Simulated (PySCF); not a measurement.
# C4H4FN: a tour of settings, part 2 of 2

PySCF 2.14.0. Atoms count from 0. The steps go on from the part before.

## Step 4: Shielding tensors: B97-D/pcSseg-1

Job settings and geometry (Å):

```
{"job": {"kind": "nmr", "xc": "B97-D", "basis": "pcSseg-1", "pop": true, "scf": {"aux": "def2-universal-jfit", "max_cycle": 97}}, "charge": 0, "multiplicity": 1}
N     -2.828722    -0.455596     0.016684
C     -1.962760     0.421403    -0.240586
C     -0.553874     0.288065    -0.125883
C      0.620983     0.054364     0.008866
C      2.050998    -0.115779     0.136243
F      2.729957     1.027118    -0.219913
H     -2.456963    -1.348390     0.340132
H     -2.315447     1.388831    -0.589494
H      2.321289    -0.337671     1.176737
H      2.403423    -0.917691    -0.525313
```

Level: GIAO B97-D/pcSseg-1 NMR shielding, non-relativistic, gas phase.

Output:

```text
final grid: 88920 points
cycle   1  E = -309.0079157511  dE =  7.602e-01  |g| = 6.627e-01  |ddm| = 3.270e+00
cycle   2  E = -308.7903668189  dE =  2.175e-01  |g| = 1.230e+00  |ddm| = 2.172e+00
cycle   3  E = -309.0602266593  dE = -2.699e-01  |g| = 3.418e-01  |ddm| = 1.580e+00
cycle   4  E = -309.0907851042  dE = -3.056e-02  |g| = 1.086e-01  |ddm| = 3.951e-01
cycle   5  E = -309.0930285071  dE = -2.243e-03  |g| = 4.952e-02  |ddm| = 1.168e-01
cycle   6  E = -309.0935148278  dE = -4.863e-04  |g| = 2.582e-02  |ddm| = 6.207e-02
cycle   7  E = -309.0936628613  dE = -1.480e-04  |g| = 4.101e-03  |ddm| = 2.103e-02
cycle   8  E = -309.0936665352  dE = -3.674e-06  |g| = 1.262e-03  |ddm| = 7.928e-03
cycle   9  E = -309.0936668909  dE = -3.557e-07  |g| = 1.953e-04  |ddm| = 1.414e-03
cycle  10  E = -309.0936668994  dE = -8.419e-09  |g| = 4.012e-05  |ddm| = 3.031e-04
cycle  11  E = -309.0936668996  dE = -2.551e-10  |g| = 2.674e-05  |ddm| = 8.058e-05
converged SCF energy = -309.0936668996

GIAO shielding tensors (ppm)
atom      isotropic    diamagn.    paramagn.     s11        s22        s33       span
  0 N     -108.379     323.557    -431.936   -454.998   -104.784    234.646    689.644
  1 C       34.389     254.898    -220.509    -63.568     42.032    124.702    188.270
  2 C       90.408     260.951    -170.542      7.662     24.080    239.484    231.822
  3 C       90.710     265.513    -174.803     25.061     28.803    218.266    193.204
  4 C      106.678     244.084    -137.406     75.547     82.684    161.804     86.256
  5 F      403.221     470.981     -67.761    365.019    400.216    444.427     79.408
  6 H       20.208      36.069     -15.861      8.500     25.970     26.154     17.654
  7 H       23.984      27.973      -3.989     21.370     22.844     27.740      6.370
  8 H       26.134      27.688      -1.554     21.746     26.665     29.990      8.243
  9 H       26.136      27.664      -1.528     21.751     26.670     29.988      8.237
```

It took 7.6 s on 1 thread of Arm Neoverse V2, shared host.

The cap on cycles was not reached: the SCF converged in 11 cycles.

In short: δ C1 147.4, C2 91.4, C3 91.1, C4 75.1, H6 11.64, H7 7.86 ppm.

## Step 5: Ultraviolet spectrum: PBE0/def2-SVPD in chloroform

Settings changed since step 4:

```diff
@@ -1,2 +1,2 @@
-{"job": {"kind": "nmr", "xc": "B97-D", "basis": "pcSseg-1", "pop": true, "scf": {"aux": "def2-universal-jfit", "max_cycle": 97}}, "charge": 0, "multiplicity": 1}
+{"job": {"kind": "uv", "xc": "PBE0", "basis": "def2-SVPD", "solvent": "chloroform", "nstates": 6, "ntriplets": 0, "tda": false, "grid": 3, "scf": {"aux": "def2-qzvpp-jkfit"}}, "charge": 0, "multiplicity": 1}
 N     -2.828722    -0.455596     0.016684
```

With the program's defaults for keys left out, this is: TDDFT PBE0/def2-SVPD, vertical, IEF-PCM chloroform (non-equilibrium linear response), core orbitals frozen in the response.

Output:

```text
final grid: 123872 points
cycle   1  E = -308.7204084613  dE =  8.175e-01  |g| = 5.137e-01  |ddm| = 7.484e+00
cycle   2  E = -308.6660217471  dE =  5.439e-02  |g| = 7.497e-01  |ddm| = 3.138e+00
cycle   3  E = -308.7715174155  dE = -1.055e-01  |g| = 9.767e-02  |ddm| = 1.330e+00
cycle   4  E = -308.7734893592  dE = -1.972e-03  |g| = 4.522e-02  |ddm| = 3.020e-01
cycle   5  E = -308.7739579928  dE = -4.686e-04  |g| = 1.214e-02  |ddm| = 9.113e-02
cycle   6  E = -308.7739859040  dE = -2.791e-05  |g| = 4.576e-03  |ddm| = 3.261e-02
cycle   7  E = -308.7739904651  dE = -4.561e-06  |g| = 1.907e-03  |ddm| = 9.034e-03
cycle   8  E = -308.7739912582  dE = -7.931e-07  |g| = 2.938e-04  |ddm| = 3.267e-03
cycle   9  E = -308.7739912786  dE = -2.042e-08  |g| = 1.045e-04  |ddm| = 7.684e-04
cycle  10  E = -308.7739912814  dE = -2.826e-09  |g| = 1.821e-05  |ddm| = 2.559e-04
cycle  11  E = -308.7739912815  dE = -9.209e-11  |g| = 7.915e-06  |ddm| = 5.807e-05
converged SCF energy = -308.7739912815

Static polarisability (au): isotropic 71.335, principal 44.713 58.012 111.279

Singlet excitations
state   eV       nm        f      main configurations
  1   4.7039    263.6   0.00474   H-1->L 0.99
  2   5.4941    225.7   0.00006   H-2->L 0.97
  3   5.6063    221.2   0.21730   H->L 0.81
  4   5.9918    206.9   0.00311   H->L+1 0.95
  5   6.8085    182.1   0.13385   H-1->L+1 0.85
  6   7.5630    163.9   0.00760   H->L+2 0.97
```

Run time: 12 s. Hardware: 1 thread of Arm Neoverse V2, shared host; peak memory 0.67 GiB.

This run: HOMO -8.08 eV, LUMO -1.53 eV; lowest singlet 4.70 eV.

## Step 6: Excited states and response: OPBE/6-311+G(2d,p) in methanol

Settings changed since step 5:

```diff
@@ -1,2 +1,2 @@
-{"job": {"kind": "uv", "xc": "PBE0", "basis": "def2-SVPD", "solvent": "chloroform", "nstates": 6, "ntriplets": 0, "tda": false, "grid": 3, "scf": {"aux": "def2-qzvpp-jkfit"}}, "charge": 0, "multiplicity": 1}
+{"job": {"kind": "uv", "xc": "OPBE", "basis": "6-311+G(2d,p)", "solvent": "methanol", "nstates": 1, "ntriplets": 0, "tda": true, "scf": {"conv": 1e-06}}, "charge": 0, "multiplicity": 1}
 N     -2.828722    -0.455596     0.016684
```

Level: TDA OPBE/6-311+G(2d,p), vertical, IEF-PCM methanol (non-equilibrium linear response), core orbitals frozen in the response.

Output:

```text
final grid: 88920 points
cycle   1  E = -309.2159724088  dE =  7.446e-01  |g| = 5.921e-01  |ddm| = 1.573e+02
cycle   2  E = -309.0825610342  dE =  1.334e-01  |g| = 1.031e+00  |ddm| = 3.748e+00
cycle   3  E = -309.2710688383  dE = -1.885e-01  |g| = 2.253e-01  |ddm| = 2.801e+00
cycle   4  E = -309.2826899303  dE = -1.162e-02  |g| = 8.929e-02  |ddm| = 3.464e-01
cycle   5  E = -309.2844469305  dE = -1.757e-03  |g| = 3.269e-02  |ddm| = 1.571e-01
cycle   6  E = -309.2846536901  dE = -2.068e-04  |g| = 1.386e-02  |ddm| = 7.351e-02
cycle   7  E = -309.2846970713  dE = -4.338e-05  |g| = 4.549e-03  |ddm| = 2.321e-02
cycle   8  E = -309.2847015251  dE = -4.454e-06  |g| = 1.049e-03  |ddm| = 6.588e-03
cycle   9  E = -309.2847017613  dE = -2.362e-07  |g| = 2.030e-04  |ddm| = 1.568e-03
converged SCF energy = -309.2847017613

Static polarisability (au): isotropic 78.892, principal 45.823 61.008 129.844

Singlet excitations
state   eV       nm        f      main configurations
  1   4.5584    272.0   0.00579   H->L 0.98
```

Wall time 7.3 s (1 thread of Arm Neoverse V2, shared host); peak memory 0.74 GiB.

In short: HOMO -6.61 eV, LUMO -2.40 eV; lowest singlet 4.56 eV.

## Step 7: Comparing the runs: NMR shifts

Shifts (ppm) of some atoms, chosen among heavy atoms and hydrogens apart, means over like atoms, with basis size and wall time:

| run | C1 | C3 | C2 | H6 | H8 | N0 | F5 | functions | time |
| --- | --- | --- | --- | --- | --- | --- | --- | --- | --- |
| PBE0/pcSseg-1 | 154.9 | 95.2 | 94.9 | 11.94 | 5.52 | 392.6 | -246.6 | 122 | 9 s |
| B97-D/pcSseg-1 | 147.4 | 91.1 | 91.4 | 11.64 | 5.71 | 371.6 | -255.2 | 122 | 7.6 s |

## Step 8: Run by run: electronic excitations

Excitations and ground-state properties, with basis size and wall time:

| run | lowest singlet (eV) | brightest (eV) | f | gap (eV) | α (Å³) | μ (D) | functions | time |
| --- | --- | --- | --- | --- | --- | --- | --- | --- |
| PBE0/def2-SVPD | 4.59 | 5.67 | 0.124 | 6.46 | 8.69 | 2.19 | 155 | 12 s |
| PBE0/def2-SVPD in chloroform | 4.70 | 5.61 | 0.217 | 6.55 | 10.57 | 2.71 | 155 | 12 s |
| OPBE/6-311+G(2d,p) in methanol | 4.56 | 4.56 | 0.006 | 4.22 | 11.69 | 2.94 | 186 | 7.3 s |

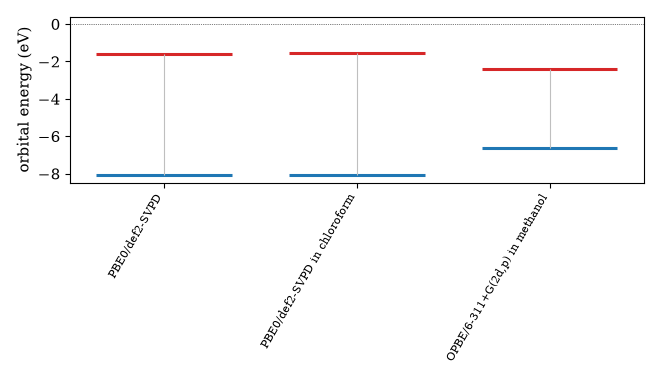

HOMO (blue) and LUMO (red) run by run.

## Step 9: Outcome

What follows sums up all 2 parts.

```
                                                              quantity                        value
                                13C shifts against TMS (PBE0/pcSseg-1)  154.9, 95.2, 94.9, 73.2 ppm
1H shifts against TMS (PBE0/pcSseg-1, means over atoms taken as alike)        11.94, 7.89, 5.52 ppm
                                15N shifts against NH3 (PBE0/pcSseg-1)                    392.6 ppm
                              19F shifts against CFCl3 (PBE0/pcSseg-1)                   -246.6 ppm
                                 surface potential, least and greatest           -1.71 V and 1.46 V
                                       lowest singlet (PBE0/def2-SVPD)  4.59 eV (270 nm), f = 0.004
                              brightest single state of those computed  state 3, 5.67 eV, f = 0.124
                                                        lowest triplet                      3.77 eV
                                              range of the shift of N0           371.6 to 392.6 ppm
                                           range of the lowest singlet              4.56 to 4.70 eV
```

**Reading.** Single values in the summary come from the first run of each kind that ended normally (PBE0/pcSseg-1; PBE0/def2-SVPD), which need not be the best level. At PBE0/pcSseg-1: Shielding is most anisotropic at N0 (span 738 ppm, paramagnetic term -449 ppm). At PBE0/pcSseg-1, counted by nearest atom on the grid, the HOMO lies on N0 67 %; H6 10 %, the LUMO on N0 29 %; C1, C3 about 23 % each. The lowest singlet, at 4.59 eV, is HOMO→LUMO 0.99 and is weak; of the 6 states computed, the strongest absorption comes from state 3 at 5.67 eV. The lowest triplet lies 0.82 eV below the lowest singlet (triplets in Tamm-Dancoff, singlets in full TDDFT). In ppm, N0 moves most: its shift spreads over 21.0 ppm, from 371.6 (B97-D/pcSseg-1) to 392.6 (PBE0/pcSseg-1). The lowest singlet runs from 4.56 eV (OPBE/6-311+G(2d,p) in methanol) to 4.70 eV (PBE0/def2-SVPD in chloroform), while the orbital gap spans 4.22 to 6.55 eV. The lowest state need not be the same one in every run. The runs solved for a few states only, so the brightest column depends on that window.
